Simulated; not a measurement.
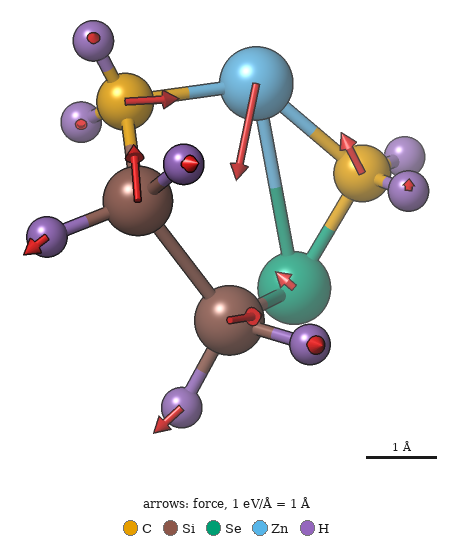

Starting geometry of C$_{2}$H$_{8}$SeSi$_{2}$Zn with the computed forces as red arrows. Style: ball-and-stick. Shown from a free direction.

The start comes from GFN2-xTB.

Method: RKS PBE0-D4/def2-TZVP. Settings: force threshold 0.005 eV/Å; at most 150 steps.

> Is this structure relaxed? If not, where do the atoms go?

It isn't relaxed: the largest force vector, on the Zn atom, is 1.46 eV/Å. The final displacements follow the starting forces only in part (cosine between the two patterns 0.35). The largest move after the best rigid fit is that of the Zn atom, 0.33 Å. Largest moves by element: Zn 0.33 Å, H 0.33 Å, Se 0.16 Å, C 0.10 Å, Si 0.09 Å. Some distances before and after: Se–Zn 3.135 → 2.909 Å, C–Zn 2.051 → 1.935 Å, Si–Si 2.337 → 2.382 Å, H–Si 1.461 → 1.488 Å. Among the angles between lasting bonds that change: C–Zn–C 133.4° → 154.6°, Se–C–Zn 102.4° → 95.5°, Se–Si–H 103.7° → 109.8°. Over 20 accepted moves (21 points after the start) the energy falls by 7.90 kcal/mol. Largest force component: 1.3 eV/Å at the start, 0.0023 eV/Å at the end. The line search rejected the trial step at point 7 of the run, counted from 0. The run took about 110 s of wall time on a shared GPU.

Hardware used: one NVIDIA H100 GPU, with 2 threads of AMD EPYC 7R13. The host and GPU were shared, and the program was a development build.
